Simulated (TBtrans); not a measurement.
# Diethynylbenzene-13 between adatoms on two Pt(111) faces, 3 x 3 cell: one junction, two ways to compute it

The conductance of diethynylbenzene-13 between adatoms on two Pt(111) faces, 3 x 3 cell, counted for one cell of the surface net, at zero bias, for electrons of each energy, on one geometry (PBE, SIESTA), by DZP basis; SZP basis. SZ, SZP and DZP are atomic-orbital bases of growing size. The atoms stand where they were built, without relaxation. Spin–orbit coupling is left out. Both spins are treated alike.

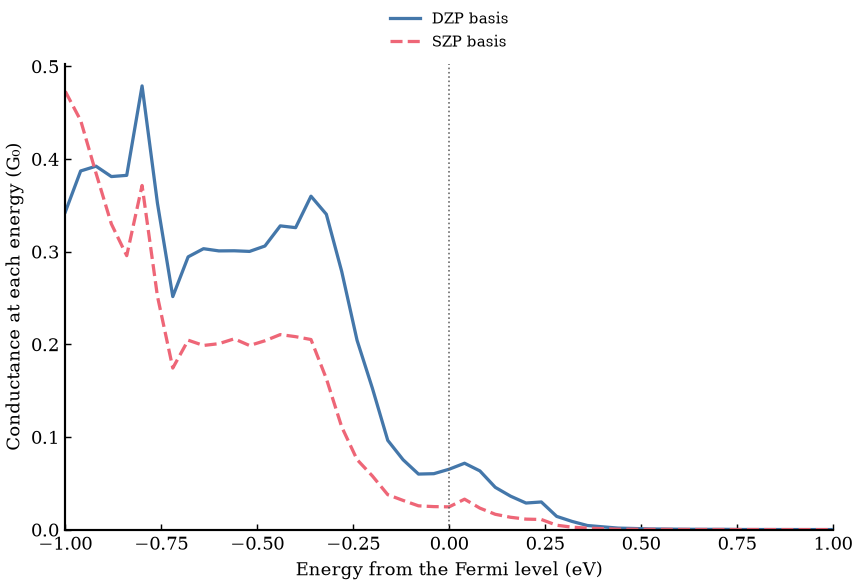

```
      run  conductance at the Fermi level (G₀ = 2e²/h)
DZP basis                                       0.0652
SZP basis                                       0.0246
```

At the Fermi level the largest conductance, 0.0652 G₀ (DZP basis), is 2.7 times the smallest, 0.0246 G₀ (SZP basis). Over the whole window the curves differ from the first one by 0.07 (root mean square). The largest difference from the first one anywhere in the window is 0.18 G₀. Peaks and dips narrower than the step between energies can be missed or misdrawn.

Wall times in the study that this comes from, which may hold more runs than are used here (TBtrans, transmission, PBE, H2Pt37C5, 88 atoms, k-mesh 4×4×2, transverse mesh 4×4), all on 4 MPI ranks of Arm Neoverse V1, shared host:

| basis | wall time |
| --- | --- |
| DZP | 29 min |
| SZP | 9.4 min |

Each time is that of one step. Some steps read the files of earlier runs, which need not all be listed here.
